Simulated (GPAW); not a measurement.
# Which band structure is which?

P, As and Sb in single layers of one structure, each from an LDA calculation by GPAW. They differ in one element alone, P, As and Sb, which stand in one column of the periodic table. Each panel has its zero at its own valence-band top.

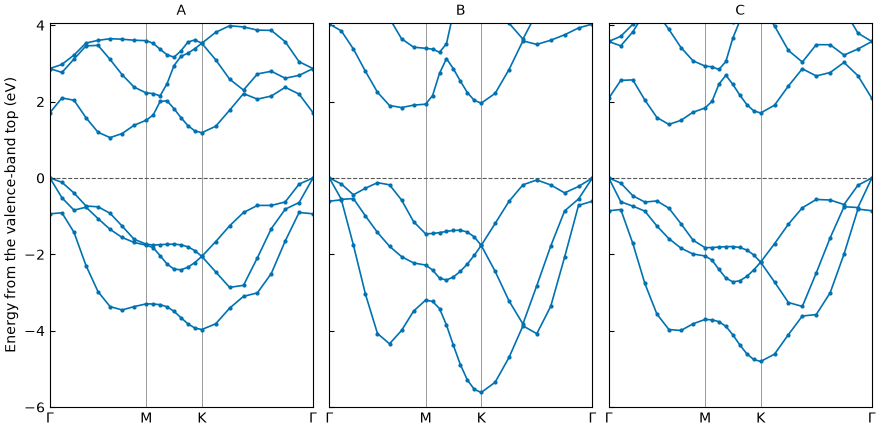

**Which panel shows which compound? The gap falls down the column in these runs.**

A is Sb, B is P and C is As.

```
compound  a (Å)  gap on the path (eV)      kind  valence top                               conduction bottom
       P   3.22                  1.84  indirect            Γ  between M and Γ (about 25 % of the way from M)
      As   3.52                  1.40  indirect            Γ  between M and Γ (about 38 % of the way from M)
      Sb   3.99                  1.06  indirect            Γ  between M and Γ (about 38 % of the way from M)
```

All three gaps are indirect on this path. Spin–orbit coupling is left out, which matters most for the heaviest of them.

Wall times in the study that this comes from, which may hold more runs than are used here (GPAW, LDA, 2 atoms, cutoff 450 eV), all on 4 MPI ranks of Arm Neoverse V1, shared host:

| run | formula | k-mesh | wall time |
| --- | --- | --- | --- |
| SCF | P | 12×12×1 | 4.8 s |
| bands | P | – | 5.3 s |
| SCF | As | 12×12×1 | 5.8 s |
| bands | As | – | 7.2 s |
| SCF | Sb | 9×9×1 | 6.7 s |
| bands | Sb | – | 14 s |

Each time is that of one step. Some steps read the files of earlier runs, which need not all be listed here.
